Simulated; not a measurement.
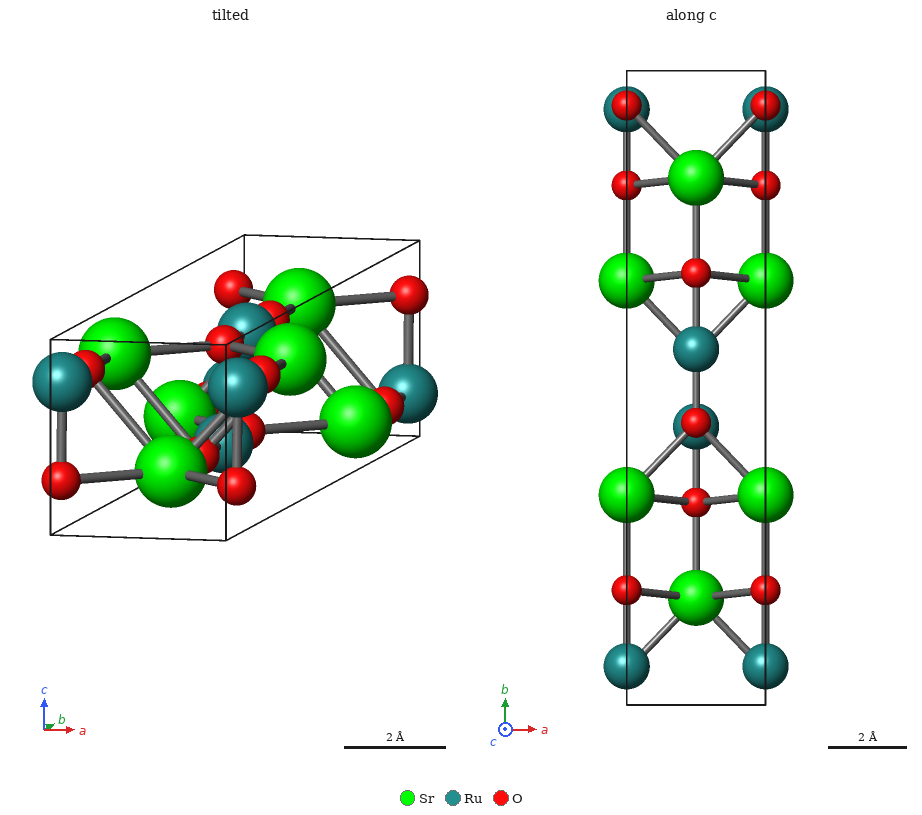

A ball-and-stick rendering, viewed slightly off an axis and along the c axis. The wireframe shows the conventional unit cell. Cell: a = 3.60 Å, b = 16.46 Å, c = 3.94 Å, α = 90.00°, β = 90.00°, γ = 90.00°.

What is drawn is a generated cell, made by putting these elements into a known structure type (the compound may or may not exist in this form); it hasn't been relaxed. The program was used for an electronic-structure calculation on it.

Q: Caption:

A: The stoichiometry is SrRuO2. The lattice is base-centred orthorhombic and the space group Cmcm (No. 63). Cell content 4 Sr, 4 Ru, 8 O; Z = 4. Each Sr atom is coordinated by seven O at about 2.5 to 2.7 Å. Ru is coordinated by four O in a square planar arrangement at about 1.9 to 2.0 Å. O takes two kinds of site: 4c with three Ru and two Sr (about 1.9 to 2.0 Å to Ru, 2.6 Å to Sr); 4c with five Sr and one Ru in a distorted octahedral arrangement (about 2.5 to 2.7 Å to Sr, 2.0 Å to Ru). Not all metal-metal contacts are counted. With all bonds counted the structure is a three-dimensional framework. Leaving out the bonds to Sr, what remains is RuO2 chains along [001].

Method used: unnamed code, DFT, PAW plane waves, PBE, spin-orbit. It ran with a basis cut at 420 eV, k-points about 0.36 Å⁻¹ apart, Gaussian smearing of 0.25 eV, spinor wavefunctions.

Q: Which atoms carry magnetic moments in this run, and how do they order?

A: The state reached is ferromagnetic. Sizes: Ru 0.8 μB; net moment 2.2 μB in the run's cell of 8 atoms.

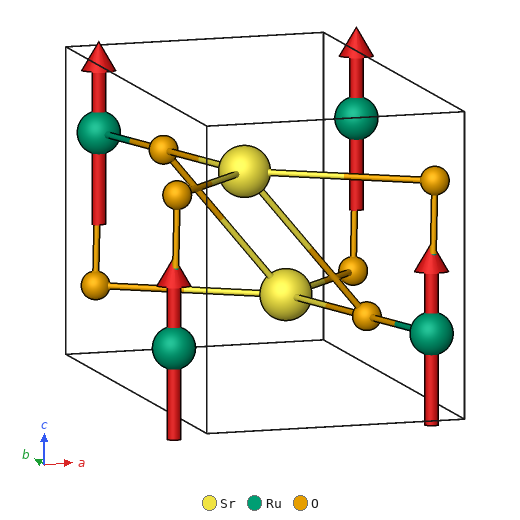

Site moments above 0.25 μB as arrows, small induced ones on non-metal atoms left out (red along the largest or up, blue against, purple across). The run's cell of 8 atoms is drawn, so axes and origin can differ from the first picture.

Q: What does the calculation say: metal or gapped?

A: A metal: bands cross the Fermi level.

Q: How are the electrons shared out in a Bader analysis?

A: Sr +1.49 e; Ru +0.89 e; O -1.30 to -1.08 e.

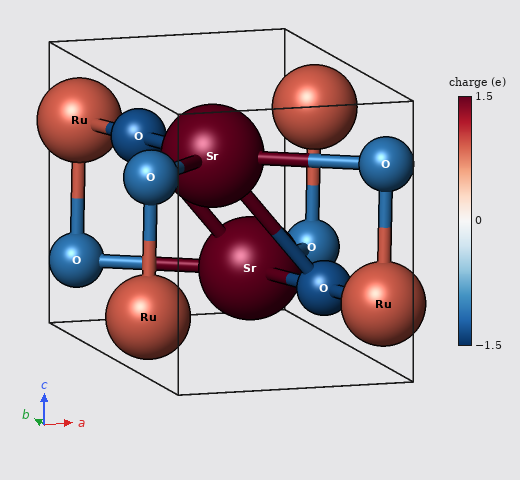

The atoms coloured by those charges. The run's cell of 8 atoms is drawn, so axes and origin can differ from the first picture.

Q: Are forces and stress small enough to call this relaxed?

A: No. The largest force is 2.29 eV/Å, on O. The pressure is 9.7 GPa, so the cell would expand. The stress isn't hydrostatic: its largest component is 20.2 GPa.

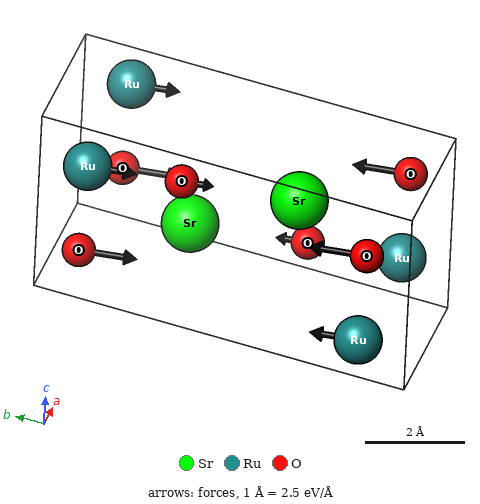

The forces as arrows. The run's cell of 8 atoms is drawn, so axes and origin can differ from the first picture.

The run behind this (8 atoms in its input) took 55 s (wall time) on 4 threads (processor not recorded). The program was a development build.
